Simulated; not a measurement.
Geometry relaxation of SnPbS$_{4}$ (part 1 of 2)

SnPbS$_{4}$ (6 atoms in the cell), computed with DFT PBE+D3(BJ), scalar-relativistic, plane waves, PAW, no spin polarisation.

The structure was made by a generator, so it may or may not be a known phase.

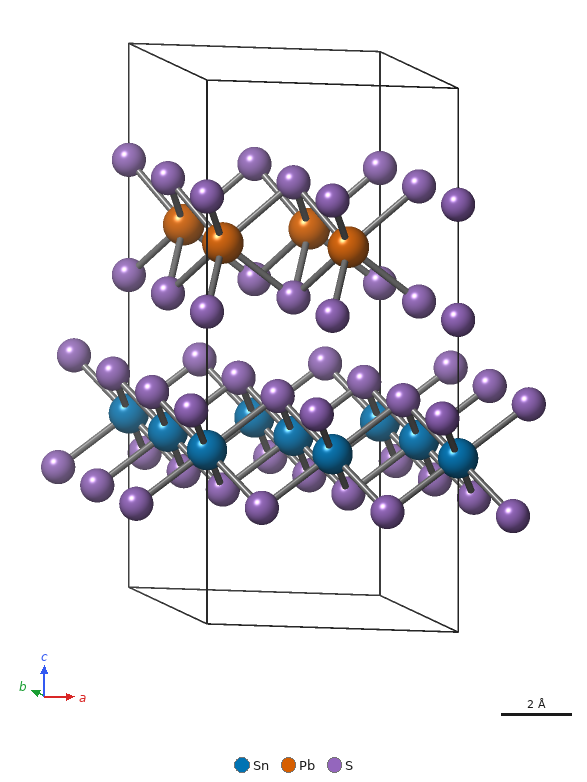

Fig. 1: The structure as given in the input (ball-and-stick view of the 2 × 2 repeat of the cell, with the vacuum cut short, seen slightly off an axis; bonded neighbours outside the cell are drawn too). An atom can appear more than once, as a periodic image. Near neighbours in the periodic cell (some may lie outside the picture): Sn has 6 S at 2.59 to 2.60 Å; Pb has 6 S at 2.72 Å; S has 3 Sn at 2.59 to 2.60 Å; S has 3 Pb at 2.72 Å.

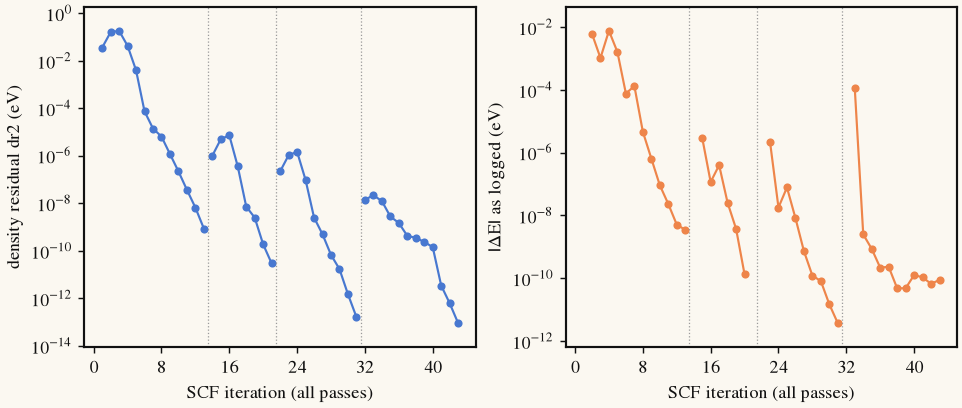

Fig. 2: Convergence of the self-consistent field: density residual dr2 and size of the energy change against the SCF iteration. The dotted lines part the SCF passes of the relaxation: geometry steps, rejected trials and re-solves on a re-selected basis. The passes take 13, 8, 10 and 12 iterations.

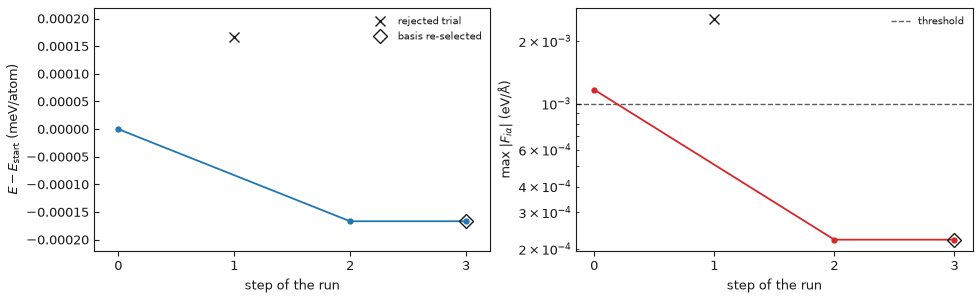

Fig. 3: Progress of the relaxation, step by step (the first geometry is step 0 here and step 1 in the log). The atoms keep their places (all moves are under 0.005 Å). The cell doesn't change. Over 2 geometry steps the energy falls by next to nothing (0.0 meV per atom). The largest force component goes from 0.0012 to 0.00022 eV/Å. The line search rejected the trial step at point 1 (counted from 0) and went back. A last SCF at the same geometry on a re-selected plane-wave basis shifts the energy by next to nothing (0.0 meV per atom).

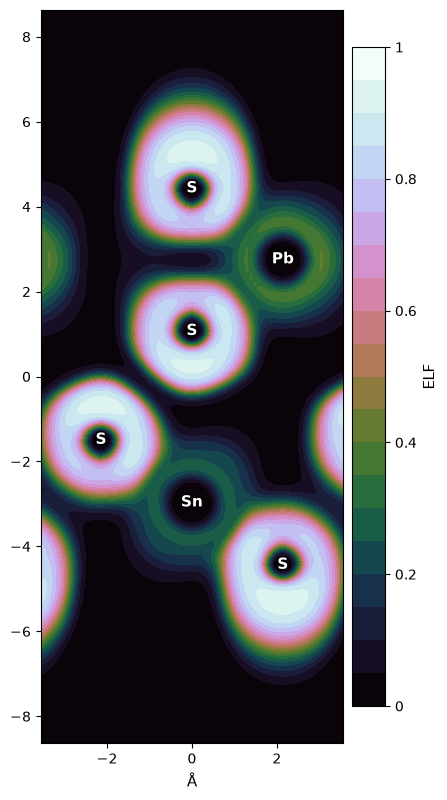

Fig. 4: ELF on the (110) plane of the calculation cell, a cut from vacuum to vacuum. Atoms in the plane: Sn, Pb and S. Sn–S (2.60 Å): the ELF is about 0.55 at the midpoint. Pb–S (2.72 Å): the ELF peaks at about 0.85 in the valence shell of S, 0.8 Å from its nucleus, and drops to about 0.25 between the two atoms. Core electrons are frozen (PAW), so the fields are smoothed inside the atomic spheres.

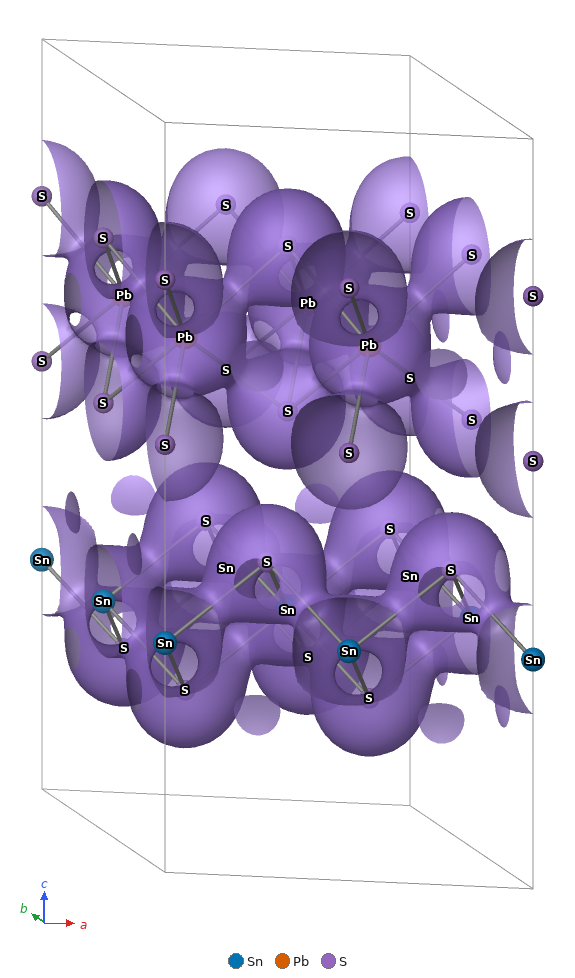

Fig. 5: Isosurface of the valence electron density at 0.3 e/Å³ (purple), seen slightly off an axis. Sticks mark near contacts. At this value the density is joined into sheets; it holds about 80 % of the electrons treated as valence (semicore included). On the grid the lowest density along these lines, outside the cores, is 0.42 e/Å³ (Sn–S, 2.60 Å) and 0.37 e/Å³ (Pb–S, 2.72 Å).

These pictures come from the run below.

## Input
```yaml
crystal:
  lattice:
    - [3.7067487614, 3.6e-09, 0.0]
    - [-1.8533743838, 3.2101385911, 0.0]
    - [0.0, 0.0, 41.23239276]
  atoms:
    - { symbol: Sn, position: [0.0, 0.0, 0.2073104234] }
    - { symbol: Pb, position: [0.3333333333, 0.6666666667, 0.3461266019] }
    - { symbol: S, position: [0.6666666667, 0.3333333333, 0.24309879] }
    - { symbol: S, position: [0.3333333333, 0.6666666667, 0.171719275] }
    - { symbol: S, position: [0.0, 0.0, 0.3052252833] }
    - { symbol: S, position: [0.0, 0.0, 0.3867086029] }
  periodic: [true, true, false]
basis:
  ecutwfc: 420
kpoints:
  mp_grid: { grid: [12, 12, 1] }
hamiltonian:
  xc: pbe
  dispersion: d3bj
scf:
  occupations: { method: fixed }
output:
  forces: true
  stress: true
  eigenvalues: true
  write_density: true
  write_potential: true
  elf: true
  volumetric_format: npy
relax:
  adjacent_minimum: "off"
  f_tol: 0.001
  max_steps: 60
  cell: { stress_2d_tol: 0.005 }
```

Command:
```bash
dft run input.yaml --threads 1 --pin off --max-ram 2560MiB --backend cpu --events-out ev --progress --plain --runs-dir out
```

## The program's output
```
Engine: dft, x86_64-unknown-linux-gnu
Pseudopotentials: kind: paw
Pseudopotential: Sn, paw, valence charge 14, recommended cutoff 420 eV (normal), Sn.paw
Pseudopotential: Pb, paw, valence charge 14, recommended cutoff 420 eV (normal), Pb.paw
Pseudopotential: S, paw, valence charge 6, recommended cutoff 420 eV (normal), S.paw
Functional definition: PBE
  parameter kappa = 0.804
  parameter beta = 0.06672455060314922
  exchange = pbe_x(kappa = kappa, mu = beta*pi^2/3)
  correlation = pbe_c(beta = beta)
Crystal: 6 atoms, lattice volume = 490.632 Å³
Basis set: ecut = 420 eV, 9629 PW (Γ), exchange–correlation on 50×50×576 points (8 copies of the dense FFT grid, shifted against one another)
Bands: 32, of which v1, the nominal top of the filled ones, is band 26 counted from 1 (25 counted from 0)
Symmetry: 6 space group operations
Space group: P3m1 (ITA 156), of the structure as read, at distance tolerance 7.9e-5 Å
k-points: 19 of 144 (time reversal used)
Non-local potential: Sn, projectors of the file, l = 0: 2, l = 1: 2, l = 2: 2, l = 3: 2
Non-local potential: Pb, projectors of the file, l = 0: 2, l = 1: 2, l = 2: 2, l = 3: 2
Non-local potential: S, projectors of the file, l = 0: 2, l = 1: 2, l = 2: 2
PAW form: soft (Blöchl's): semilocal exchange-correlation on the pseudo side does not see the compensation charge
PAW one-centre angular grid: Sn, 590 points (default); XC on 64 Gauss nodes
PAW one-centre angular grid: Pb, 590 points (default); XC on 64 Gauss nodes
PAW one-centre angular grid: S, 110 points (default); XC on 64 Gauss nodes
Initial density: superposition of atomic densities (neutral atoms: chi_scale 0, normalization atom), corrected by the library's trained network
Initial wavefunctions: pseudopotential atomic-orbital guess
Functional: x = pbe(κ = 0.804, μ = 0.2195149727645171), c = pbe(β = 0.06672455060314922)
SCF iter   1: F=—  HF=-21540.864307 eV  |F-HF|=—  |Δ(HF+E_count)|=         —  Δρ=1.59e-3  dr2=3.50e-2  ethr=1.77e-3  ⟨swp⟩=7.2  Hψ=3133  notcnv=0  defer=76
preconditioner: auto → Resta (q_TF=auto, 1.877 Å⁻¹)  ε∞=1.7  [insulator: Δε(μ)=0.331 eV  Ē_g=14.087 eV  n_scr=24 (ndim 8)  ℏωp=12.1 eV  f_vac=0.699  ε∞_Penn≈1.7  vacuum switching on, ρ_ref=1.4e-2 e/Å³]
SCF iter   2: F=—  HF=-21540.870374 eV  |F-HF|=—  |Δ(HF+E_count)|=   6.07e-3  Δρ=1.67e-3  dr2=1.57e-1  ethr=6.73e-5  ⟨swp⟩=4.4  Hψ=1604  notcnv=0  defer=76
SCF iter   3: F=—  HF=-21540.871405 eV  |F-HF|=—  |Δ(HF+E_count)|=   1.03e-3  Δρ=1.48e-3  dr2=1.80e-1  ethr=6.73e-5  ⟨swp⟩=4.3  Hψ=1078  notcnv=0  defer=76
SCF iter   4: F=—  HF=-21540.863822 eV  |F-HF|=—  |Δ(HF+E_count)|=   7.58e-3  Δρ=8.27e-4  dr2=4.19e-2  ethr=6.73e-5  ⟨swp⟩=1.4  Hψ=785  notcnv=0  defer=76
SCF iter   5: F=—  HF=-21540.862223 eV  |F-HF|=—  |Δ(HF+E_count)|=   1.60e-3  Δρ=2.81e-4  dr2=3.93e-3  ethr=6.73e-5  ⟨swp⟩=2.7  Hψ=689  notcnv=0  defer=75
SCF iter   6: F=—  HF=-21540.862148 eV  |F-HF|=—  |Δ(HF+E_count)|=   7.57e-5  Δρ=8.69e-5  dr2=7.34e-5  ethr=7.55e-6  ⟨swp⟩=2.9  Hψ=895  notcnv=0  defer=76
SCF iter   7: F=—  HF=-21540.862279 eV  |F-HF|=—  |Δ(HF+E_count)|=   1.32e-4  Δρ=5.48e-5  dr2=1.38e-5  ethr=1.41e-7  ⟨swp⟩=3.5  Hψ=1355  notcnv=0  defer=76
SCF iter   8: F=—  HF=-21540.862284 eV  |F-HF|=—  |Δ(HF+E_count)|=   4.61e-6  Δρ=1.97e-5  dr2=6.35e-6  ethr=2.65e-8  ⟨swp⟩=2.8  Hψ=1255  notcnv=0  defer=76
SCF iter   9: F=—  HF=-21540.862283 eV  |F-HF|=—  |Δ(HF+E_count)|=   6.45e-7  Δρ=9.13e-6  dr2=1.17e-6  ethr=1.22e-8  ⟨swp⟩=3.0  Hψ=1201  notcnv=0  defer=76
SCF iter  10: F=—  HF=-21540.862283 eV  |F-HF|=—  |Δ(HF+E_count)|=   9.09e-8  Δρ=3.47e-6  dr2=2.18e-7  ethr=2.24e-9  ⟨swp⟩=3.2  Hψ=1303  notcnv=0  defer=76
iter 11 did not close the SCF: its close was put off until two iterations running show no level that it waits for move by more than its bar (scf_convergence_deferred on its scf_iter line)
SCF iter  11: F=-21540.862283 eV  HF=-21540.862283 eV  |F-HF|=2.08e-8  |Δ(HF+E_count)|=   2.30e-8  Δρ=1.28e-6  dr2=3.64e-8  ethr=1.92e-10  ⟨swp⟩=32.7  Hψ=8803  notcnv=0
iter 12 did not close the SCF: its close was put off until two iterations running show no level that it waits for move by more than its bar (scf_convergence_deferred on its scf_iter line)
SCF iter  12: F=-21540.862283 eV  HF=-21540.862283 eV  |F-HF|=1.99e-9  |Δ(HF+E_count)|=   5.05e-9  Δρ=4.54e-7  dr2=6.49e-9  ethr=7.01e-11  ⟨swp⟩=10.2  Hψ=4989  notcnv=0
SCF iter  13: F=-21540.862283 eV  HF=-21540.862283 eV  |F-HF|=6.77e-10  |Δ(HF+E_count)|=   3.44e-9  Δρ=2.25e-7  dr2=8.51e-10  ethr=1.25e-11  ⟨swp⟩=9.7  Hψ=4880  notcnv=0
SCF 1 converged in 13 iterations: F = -21540.862283 eV  dr2 = 8.51e-10
  greatest PAW one-centre occupation: 0.993 electrons in one spin orbital (limit 2), on the Sn atom at site 0 (counted from 0), in its partial waves of l = 2
relax step   1: F+E_penalty+E_count = -21540.86228333 eV  Δ(F+E_penalty+E_count) = +0.000e0 eV  max|allowed force component| = 1.169e-3 eV/Å  Δτ_max = 0.0000 Å  P = -0.001 N/m  Ω = 490.632 Å³  fix = [c, alpha, beta]  reactions: c +0.000 N/m  (13 SCF iters, dr2 threshold 1.00e-7 eV, accepted)
Crystal: 6 atoms, lattice volume = 490.641 Å³
Initial density: handed on by an earlier stage of this run
Initial wavefunctions: those handed on with the density
iter 1 solved again at ethr=1.82e-9 eV; its pass at ethr=3.10e-3 eV (dr2=9.48e-7 eV) is discarded
SCF iter   1: F=—  HF=-21540.862280 eV  |F-HF|=—  |Δ(HF+E_count)|=         —  Δρ=1.37e-5  dr2=9.92e-7  ethr=1.82e-9  ⟨swp⟩=3.4  Hψ=2555  notcnv=0  defer=17
preconditioner: auto → Resta (q_TF=auto, 1.877 Å⁻¹)  ε∞=1.7  [insulator: Δε(μ)=0.304 eV  Ē_g=14.089 eV  n_scr=24 (ndim 8)  ℏωp=12.1 eV  f_vac=0.698  ε∞_Penn≈1.7  vacuum switching on, ρ_ref=1.4e-2 e/Å³]
SCF iter   2: F=—  HF=-21540.862283 eV  |F-HF|=—  |Δ(HF+E_count)|=   2.96e-6  Δρ=9.16e-6  dr2=4.92e-6  ethr=1.82e-9  ⟨swp⟩=3.1  Hψ=1164  notcnv=0  defer=17
SCF iter   3: F=—  HF=-21540.862283 eV  |F-HF|=—  |Δ(HF+E_count)|=   1.15e-7  Δρ=9.58e-6  dr2=7.22e-6  ethr=1.82e-9  ⟨swp⟩=3.9  Hψ=1131  notcnv=0  defer=17
SCF iter   4: F=—  HF=-21540.862283 eV  |F-HF|=—  |Δ(HF+E_count)|=   3.95e-7  Δρ=3.49e-6  dr2=3.48e-7  ethr=1.82e-9  ⟨swp⟩=2.2  Hψ=696  notcnv=0  defer=17
SCF iter   5: F=—  HF=-21540.862282 eV  |F-HF|=—  |Δ(HF+E_count)|=   2.50e-8  Δρ=1.17e-6  dr2=7.13e-9  ethr=6.68e-10  ⟨swp⟩=2.0  Hψ=688  notcnv=0  defer=17
SCF iter   6: F=—  HF=-21540.862282 eV  |F-HF|=—  |Δ(HF+E_count)|=   3.70e-9  Δρ=5.77e-7  dr2=2.45e-9  ethr=1.37e-11  ⟨swp⟩=3.9  Hψ=1476  notcnv=0  defer=17
SCF iter   7: F=—  HF=-21540.862282 eV  |F-HF|=—  |Δ(HF+E_count)|=  1.31e-10  Δρ=2.49e-7  dr2=1.82e-10  ethr=4.72e-12  ⟨swp⟩=3.1  Hψ=1247  notcnv=0  defer=17
SCF iter   8: F=-21540.862282 eV  HF=-21540.862282 eV  |F-HF|=4.37e-11  |Δ(HF+E_count)|=    0.00e0  Δρ=8.32e-8  dr2=2.89e-11  ethr=1.00e-12  ⟨swp⟩=18.4  Hψ=6317  notcnv=0
SCF 2 converged in 8 iterations: F = -21540.862282 eV  dr2 = 2.89e-11
relax step   2: F+E_penalty+E_count = -21540.86228248 eV  Δ(F+E_penalty+E_count) = +8.498e-7 eV  max|allowed force component| = 2.570e-3 eV/Å  Δτ_max = 0.0006 Å  P = -0.002 N/m  Ω = 490.641 Å³  energy of the carried Pulay correction = -4.571e-7 eV  fix = [c, alpha, beta]  (8 SCF iters, dr2 threshold 8.54e-11 eV, rejected (line search))
Crystal: 6 atoms, lattice volume = 490.627 Å³
iter 1 solved again at ethr=4.00e-10 eV; its pass at ethr=3.10e-3 eV (dr2=2.08e-7 eV) is discarded
```

Timing: the PBE+D3(BJ) cell relaxation behind this (6 atoms in its input) took 6.2 min (wall time) on one thread of AMD EPYC (Zen 3), with a peak memory of 0.72 GiB. The host was shared, and the program was a development build.
